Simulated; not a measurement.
The uranium ion U³⁹⁺ in the configuration [Kr] 4d10 5s2 5p5 (high spin). The calculation used the in-house radial solver at this level: scalar-relativistic Kohn-Sham, r2SCAN, spin-polarised, spherical densities, finite nucleus.

```
Z 92
configuration [Kr] 4d10 5s2 5p5
relativity scalar-relativistic
functional r2scan,r2scan
spin polarised
nucleus finite rms 5.8571 fm
c 137.035999084
```

Wanted: the radial spin density.

The curve integrates to 1 unpaired electron, held by 5p (+1). Its largest value, 2.71 electrons/bohr, lies near r = 0.59 bohr. Regions of the opposite sign are negligible.

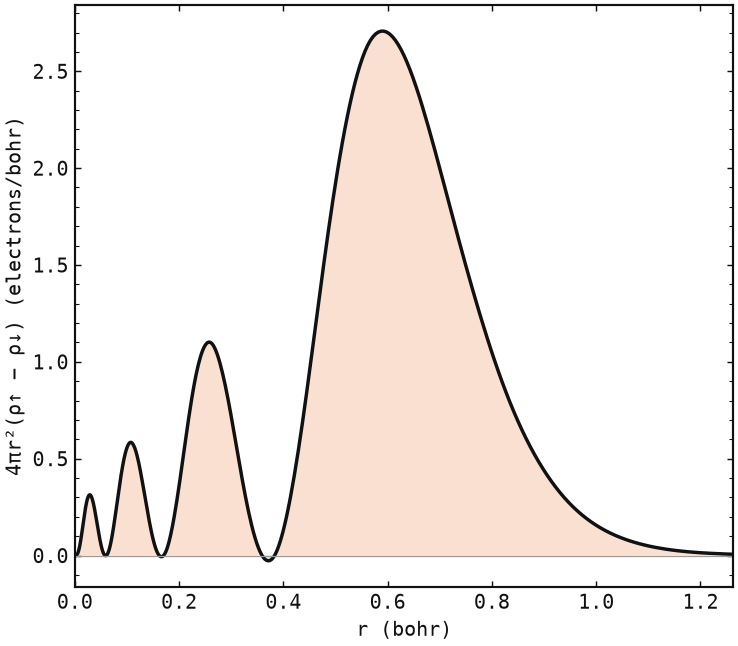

Cost: the run behind this took 0.19 s of wall time on one thread (processor not recorded).
